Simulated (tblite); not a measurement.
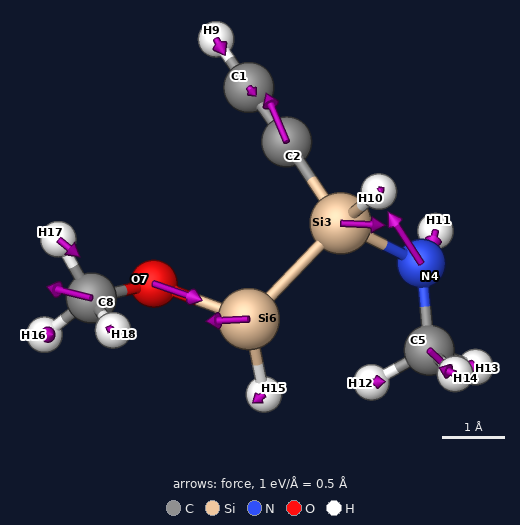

Starting geometry of C4H10NOSi2 (multiplicity 2) with the computed forces as purple arrows. The picture is a ball-and-stick view, seen at a tilt.

Level of theory: tblite 0.8.0, GFN2-xTB geometry optimisation, gas phase. 

Question: What follows when this structure is relaxed?

Answer: It isn't relaxed: the largest force vector, on O7, is 2.17 eV/Å. The final displacements have little in common with the starting forces (cosine between the two patterns 0.20). The energy falls by 83.8 kJ/mol in 200 geometry steps. The largest moves after the best rigid fit, 1.60 Å, are those of H12 and H13. By element the largest moves are H 1.60 Å, O 0.96 Å, Si 0.58 Å, C 0.57 Å, N 0.53 Å. Some distances before and after: Si6–O7 1.733 → 1.640 Å, Si3–N4 1.778 → 1.729 Å, Si3–Si6 2.230 → 2.278 Å, C2–Si3 1.816 → 1.857 Å. Among the angles between lasting bonds that change: Si6–O7–C8 112.7° → 129.3°, Si3–Si6–H15 109.4° → 124.2°, C2–Si3–Si6 108.0° → 121.1°. Among other motions, groups turn about O7–C8 by about 75°, Si3–Si6 by about 55°, Si6–O7 by about 55°.

Cost: the GFN2-xTB geometry optimisation behind this (18 atoms in its input) took 1.8 s (wall time) on one thread of Arm Neoverse V1, with a peak memory of 0.18 GiB. The host was shared, so the time is rough.
